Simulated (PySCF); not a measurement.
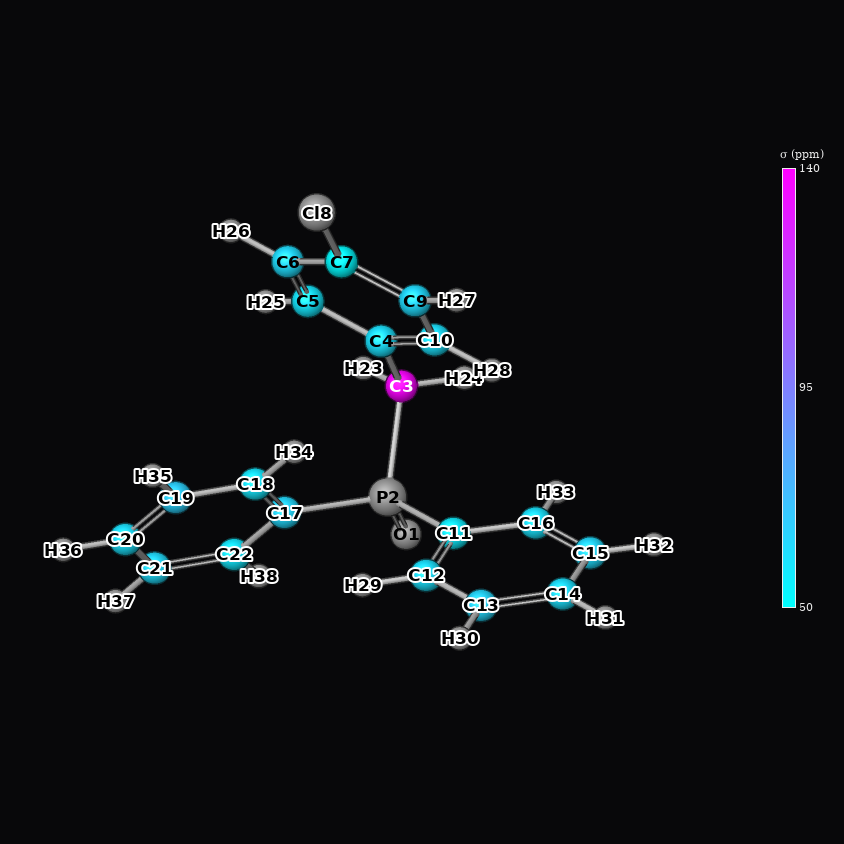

Atoms are coloured by their isotropic NMR shieldings (C only, the others grey). The geometry was computed by an optimisation with GFN2-xTB. No frequency run is at hand to confirm it as a minimum. Properties computed with GIAO KT3/pcSseg-1 NMR shielding, non-relativistic, gas phase (PySCF 2.14.0).

List the isotropic NMR shieldings of the C atoms.

| atom | σ (ppm) |
| --- | --- |
| C3 | 138.4 |
| C4 | 60.0 |
| C5 | 57.8 |
| C6 | 61.8 |
| C7 | 51.5 |
| C9 | 62.3 |
| C10 | 59.9 |
| C11 | 55.6 |
| C12 | 60.1 |
| C13 | 63.3 |
| C14 | 60.3 |
| C15 | 62.1 |
| C16 | 59.3 |
| C17 | 62.7 |
| C18 | 58.0 |
| C19 | 65.6 |
| C20 | 59.9 |
| C21 | 61.8 |
| C22 | 57.7 |

The geometry is semi-empirical. Around P such bond lengths and angles can be off by a tenth of an ångström or more and by several degrees, and values that hang on the shape move with them.

The KT3/pcSseg-1 NMR shielding run behind this (38 atoms in its input) took 63 s of wall time on one thread of Arm Neoverse V1, with a peak memory of 0.68 GiB. The host was shared with other jobs.
